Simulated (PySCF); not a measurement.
**C₆H₂₀Al₂N₂: density, localisation and related maps**

```json
{"atom": "Al", "x (Å)": "-0.1068", "y (Å)": "0.6355", "z (Å)": "1.2831"}
{"atom": "C", "x (Å)": "-1.6017", "y (Å)": "1.9087", "z (Å)": "1.1551"}
{"atom": "C", "x (Å)": "0.9612", "y (Å)": "0.3799", "z (Å)": "2.9182"}
{"atom": "N", "x (Å)": "1.1033", "y (Å)": "0.8416", "z (Å)": "-0.2654"}
{"atom": "C", "x (Å)": "1.0144", "y (Å)": "2.0559", "z (Å)": "-1.0801"}
{"atom": "Al", "x (Å)": "0.4856", "y (Å)": "-0.8727", "z (Å)": "-1.0326"}
{"atom": "C", "x (Å)": "-0.6349", "y (Å)": "-0.5416", "z (Å)": "-2.6157"}
{"atom": "C", "x (Å)": "1.9591", "y (Å)": "-2.1790", "z (Å)": "-1.0000"}
{"atom": "N", "x (Å)": "-0.6447", "y (Å)": "-1.1256", "z (Å)": "0.5674"}
{"atom": "C", "x (Å)": "-2.0710", "y (Å)": "-1.4138", "z (Å)": "0.3943"}
{"atom": "H", "x (Å)": "-2.0845", "y (Å)": "1.9063", "z (Å)": "0.1626"}
{"atom": "H", "x (Å)": "-2.3908", "y (Å)": "1.6872", "z (Å)": "1.8942"}
{"atom": "H", "x (Å)": "-1.2741", "y (Å)": "2.9447", "z (Å)": "1.3484"}
{"atom": "H", "x (Å)": "1.7509", "y (Å)": "-0.3823", "z (Å)": "2.7923"}
{"atom": "H", "x (Å)": "0.3422", "y (Å)": "0.0575", "z (Å)": "3.7734"}
{"atom": "H", "x (Å)": "1.4658", "y (Å)": "1.3100", "z (Å)": "3.2326"}
{"atom": "H", "x (Å)": "2.0675", "y (Å)": "0.7311", "z (Å)": "0.0548"}
{"atom": "H", "x (Å)": "1.2883", "y (Å)": "2.9594", "z (Å)": "-0.5106"}
{"atom": "H", "x (Å)": "-0.0174", "y (Å)": "2.1926", "z (Å)": "-1.4325"}
{"atom": "H", "x (Å)": "1.6611", "y (Å)": "2.0062", "z (Å)": "-1.9720"}
{"atom": "H", "x (Å)": "-1.4123", "y (Å)": "0.2216", "z (Å)": "-2.4397"}
{"atom": "H", "x (Å)": "-0.0356", "y (Å)": "-0.1934", "z (Å)": "-3.4745"}
{"atom": "H", "x (Å)": "-1.1558", "y (Å)": "-1.4560", "z (Å)": "-2.9480"}
{"atom": "H", "x (Å)": "2.7355", "y (Å)": "-1.9503", "z (Å)": "-1.7504"}
{"atom": "H", "x (Å)": "1.6045", "y (Å)": "-3.2009", "z (Å)": "-1.2200"}
{"atom": "H", "x (Å)": "2.4654", "y (Å)": "-2.2218", "z (Å)": "-0.0193"}
{"atom": "H", "x (Å)": "-0.2320", "y (Å)": "-1.8559", "z (Å)": "1.1507"}
{"atom": "H", "x (Å)": "-2.2411", "y (Å)": "-2.3757", "z (Å)": "-0.1172"}
{"atom": "H", "x (Å)": "-2.5371", "y (Å)": "-0.6305", "z (Å)": "-0.2193"}
{"atom": "H", "x (Å)": "-2.6086", "y (Å)": "-1.4398", "z (Å)": "1.3567"}
```

Geometry: PBE0-D3(BJ)/def2-SVP.

Method: B3LYP/def2-SVPD, SCF density, gas phase in PySCF 2.14.0.

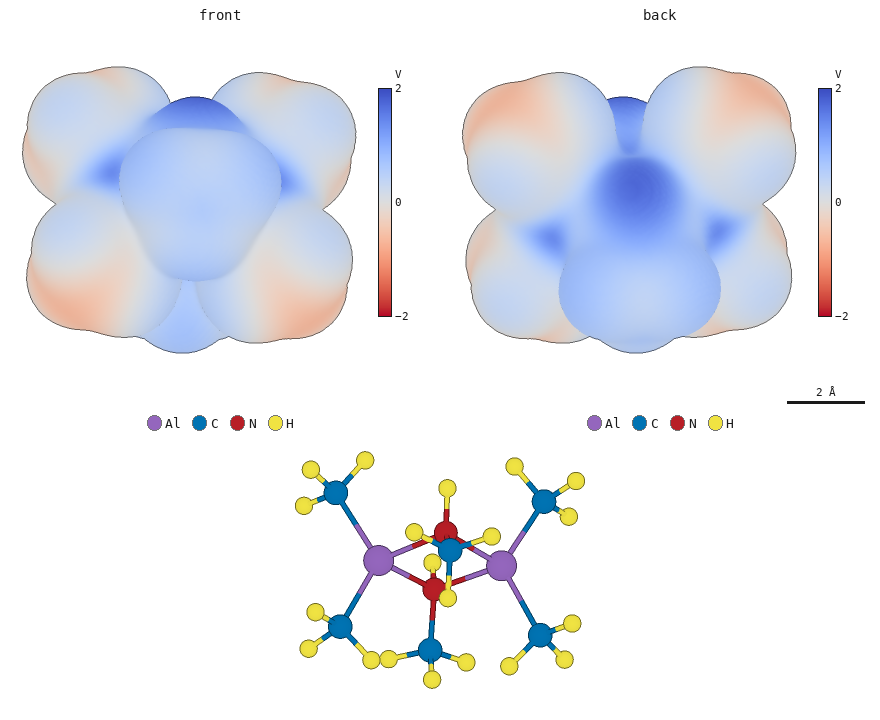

Figure 1. The electrostatic potential painted on the density surface at 0.002 e/bohr³, seen from the front and from behind; the colour scale runs from red (negative) to blue (positive). The bare structure is drawn below in the same view.

Q: Describe the electrostatic potential map.

A: The most negative region (about −0.6 V, or −14 kcal/mol for a unit charge) lies over C2, C3, C7 and C8, the most positive (about +1.7 V, or +39 kcal/mol for a unit charge) over H17 and H27.

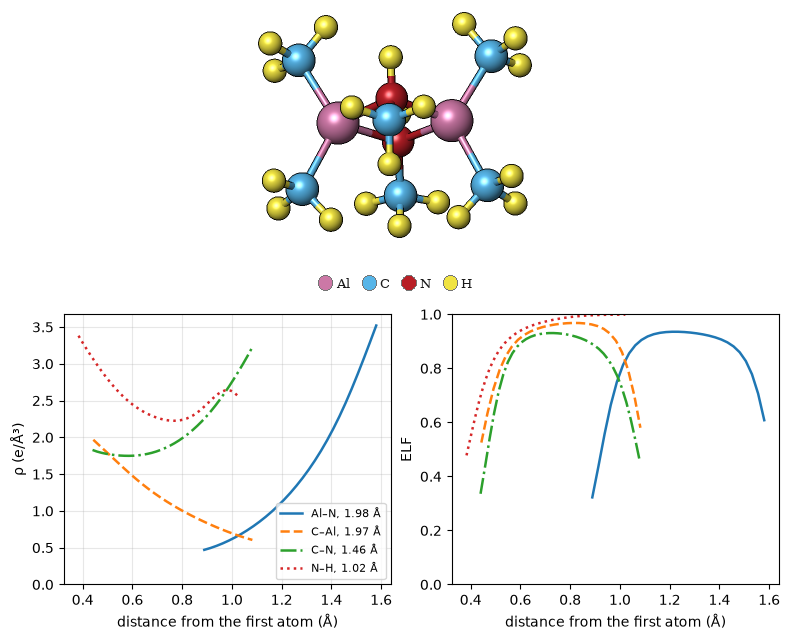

Figure 2. Electron density and electron localisation function along straight lines between neighbouring atoms. The curves leave out the atomic cores. The structure is drawn too.

Q: What can be read from the curves?

A: Al–N (1.98 Å): ρ at the midpoint is about 0.6 e/Å³; the ELF peaks at about 0.95 between the atoms, as expected for a polar covalent bond.
C–Al (1.97 Å): the density is about 0.72 e/Å³ at the midpoint; the ELF peaks at about 0.95 between the atoms, as expected for a shared but strongly polarised pair.
C–N (1.46 Å): ρ at the midpoint is about 1.9 e/Å³; the ELF peaks at about 0.95 between the atoms (a shared electron pair).
N–H (1.02 Å): ρ is about 2.7 e/Å³ halfway; the ELF climbs to about 1 towards the hydrogen, as it does in any bond to H: an ordinary covalent bond to hydrogen.

Timing: the TDDFT B3LYP/def2-SVPD run behind this (30 atoms in its input) took 2.3 min (wall time) on 2 threads of AMD EPYC 7R43, with a peak memory of 2.2 GiB. The host was shared, so the time is rough.
